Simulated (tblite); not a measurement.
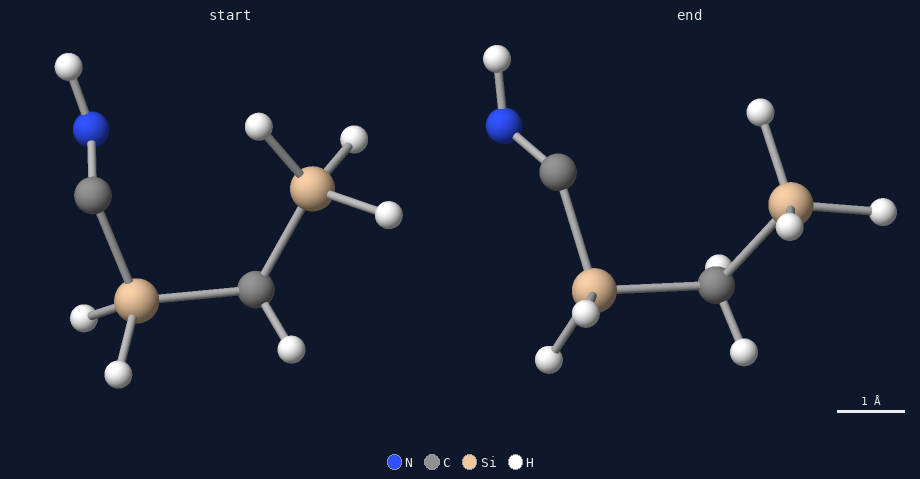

The structure of C2H8NSi2 (multiplicity 2) before (left) and after (right) a relaxation, at one scale.

Style: ball-and-stick. Shown face on.

Theory: GFN2-xTB geometry optimisation, gas phase in tblite. 

**What changed between the two?**

After 145 geometry steps the energy has fallen by 0.700 eV. The atom that moves furthest after the best rigid fit is an H atom (2.07 Å). By element the largest moves are H 2.07 Å, N 0.87 Å, C 0.82 Å, Si 0.46 Å. Near-neighbour distances that change, for instance: C–Si 1.820 → 1.897 Å, C–N 1.288 → 1.223 Å, C–Si 1.846 → 1.905 Å, C–H 1.140 → 1.091 Å. Bond angles that change, for instance: N–C–Si 114.7° → 138.6°, C–Si–H 105.9° → 121.3°, C–Si–C 110.8° → 103.3°. Among other motions, groups turn about C–Si by about 60°, C–Si by about 50°, C–Si by about 50°.

Cost: a run of the GFN2-xTB geometry optimisation behind this (13 atoms in its input) took 1.7 s of wall time on one thread of AMD EPYC, with a peak memory of 0.18 GiB. The host was shared with other jobs.
